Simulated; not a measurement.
## Single-point calculation, with input and output: BBr₂

The run: single-point calculation of BBr₂, multiplicity 2. Method and program: r2SCAN/def2-SVP, UKS.

The geometry was optimised with PBE0/def2-SVP.

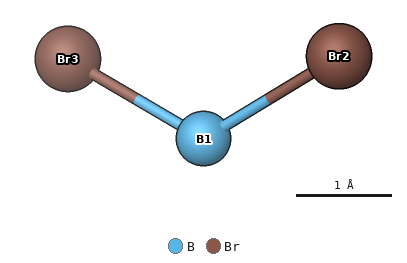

Fig. 1: The structure as given in the input (ball-and-stick view, seen at a tilt; atoms are numbered from 1 in the order of the input).

### Input
```yaml
crystal:
  periodic: [false, false, false]
  atoms:
    - {symbol: B, position_ang: [0.051998, 0.031746, -0.019536]}
    - {symbol: Br, position_ang: [1.697955, -0.484341, 0.731640]}
    - {symbol: Br, position_ang: [-0.208743, 1.393615, -1.291194]}
basis:
  gaussian:
    orbitals: def2-SVP
total_charge: 0
magnetization:
  spin_polarized: true
  initial_magnetization: 1
hamiltonian:
  xc: {name: r2SCAN}
```

Command:
```bash
dft run molecule.yaml --threads 1 --pin off --max-ram 3480MiB --events-out events.jsonl --progress --plain --runs-dir runs
```

### Log
```
Functional definition: r2SCAN
  name "r2SCAN"
  parameter k0 = 0.174
  parameter k1 = 0.065
  parameter a1 = 4.9479
  exchange = r2scan_x(k0 = k0, k1 = k1, a1 = a1)
  correlation = r2scan_c
844 factors; their error is unknown
mean field evaluation 1: about -140749.8214 eV, gradient 1.1e1 eV
mean field evaluation 2: about -140748.7267 eV, gradient 1.7e1 eV
mean field evaluation 4: about -140750.5850 eV, gradient 4.7e-1 eV
mean field evaluation 8: about -140750.4777 eV, gradient 2.1e-2 eV
mean field -140750.47771645 eV, -5172.4846519793 hartree, gradient 4.2e-5 eV, S^2 0.755122; 0 other end points of the search recorded, 0 dependent functions left out
reference -140750.47772392 eV, -5172.4846522537 hartree; 38, 37 occupied and 40, 41 virtual orbitals, 844 factors
Total energy: -140750.47772392 eV, -5172.4846522537 hartree
```

### Key numbers

| quantity | value |
| --- | --- |
| outcome | converged |
| total energy | −5172.484652 hartree |
| basis functions | 78 |
| ⟨S²⟩ | 0.755 |
| SCF solution under orbital rotations | stable |
| hardware | 1 thread of AMD EPYC (Zen 5), 32 GiB of memory available, shared host |
| wall time | 2.2 s |
| peak memory | 0.17 GiB |
